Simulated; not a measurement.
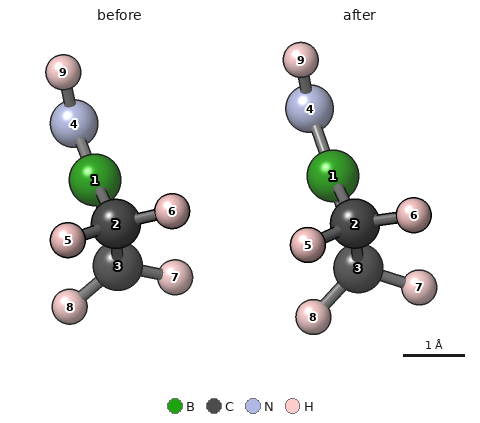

The structure of C2H5BN (charge −1) before (left) and after (right) a relaxation, at one scale.

Style: ball-and-stick. Shown from a free direction.



Method: RKS PBE-D4/def2-SVPD.

Input
```yaml
crystal:
  periodic: [false, false, false]
  atoms:
    - {symbol: B, position_ang: [-0.140000, 0.030813, 0.615955]}
    - {symbol: C, position_ang: [-0.147441, 0.646494, -0.811152]}
    - {symbol: C, position_ang: [0.484216, -0.831903, -0.409014]}
    - {symbol: N, position_ang: [-0.337573, -0.087034, 1.872560]}
    - {symbol: H, position_ang: [0.533119, 1.430195, -1.026209]}
    - {symbol: H, position_ang: [-1.060221, 0.661411, -1.349864]}
    - {symbol: H, position_ang: [-0.047311, -1.753652, -0.654337]}
    - {symbol: H, position_ang: [1.563447, -0.976557, -0.327218]}
    - {symbol: H, position_ang: [-0.813262, 0.760354, 2.202504]}
basis:
  gaussian: {orbitals: def2-SVPD}
total_charge: -1
hamiltonian: {xc: pbe, dispersion: d4}
relax: {f_tol: 0.03, max_steps: 250}
```

Run as
```bash
dft run in.yaml --threads 2 --pin off --events-out ev --progress --plain --max-ram 4352MiB
```

**Describe what moved and what it gained.**

The atom that moves furthest after the best rigid fit is N4 (0.26 Å). Largest moves by element: N 0.26 Å, H 0.24 Å, B 0.14 Å, C 0.12 Å. Near-neighbour distances that change, for instance: B1–C3 1.478 → 1.581 Å, B1–N4 1.277 → 1.368 Å, C2–C3 1.657 → 1.575 Å, C2–H5 1.060 → 1.109 Å. Bond angles that change, for instance: C3–B1–N4 133.9° → 147.1°, C2–B1–C3 66.2° → 59.5°, C2–B1–N4 159.9° → 153.4°. Over 4 geometry steps the energy falls by 19.7 kcal/mol. Largest force component: 5.5 eV/Å at the start, 0.024 eV/Å at the end. The run took 5.5 s on 2 threads of Intel Xeon 6975P-C (shared host).
